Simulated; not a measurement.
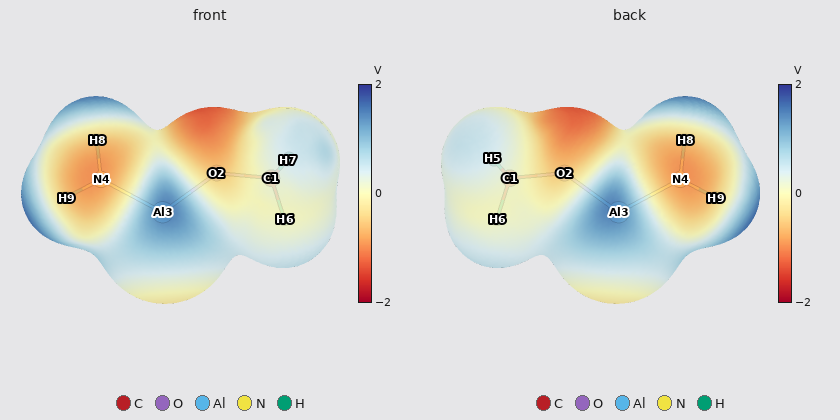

CH₅AlNO (SMILES C[O][Al][NH2]) (doublet). The molecular electrostatic potential painted on the density surface at 0.002 e/bohr³, seen from the front and from behind; the colour scale runs from red (negative) to blue (positive).

Geometry: PBE0-D4/def2-TZVP.

Computed with UKS PBE0-D4/def2-TZVPP.

```yaml
atoms:
  - { symbol: C, position_ang: [0.9518, 1.4320, -0.7681] }
  - { symbol: O, position_ang: [0.1489, 0.3855, -0.3194] }
  - { symbol: Al, position_ang: [0.1176, -0.7432, 0.9402] }
  - { symbol: N, position_ang: [-1.2532, -1.8628, 0.9471] }
  - { symbol: H, position_ang: [1.2868, 1.2386, -1.7931] }
  - { symbol: H, position_ang: [1.8430, 1.5793, -0.1452] }
  - { symbol: H, position_ang: [0.3856, 2.3699, -0.7716] }
  - { symbol: H, position_ang: [-1.9917, -1.8609, 0.2603] }
  - { symbol: H, position_ang: [-1.4004, -2.5846, 1.6325] }
```

**Describe the electrostatic potential map.**

The most negative region (about −1.3 V) lies over O2, the most positive (about +1.5 V) over H9. O2 is a likely acceptor of a hydrogen bond.

A run of the PBE0-D4/def2-TZVPP single point behind this (9 atoms in its input) took 2.4 s of wall time on 4 threads of Arm Neoverse V2. The command was `dft run in.yaml --threads 4 --pin off --events-out ev --progress --plain --max-ram 10444MiB`. The host was shared, so the time is rough. The program was a development build.
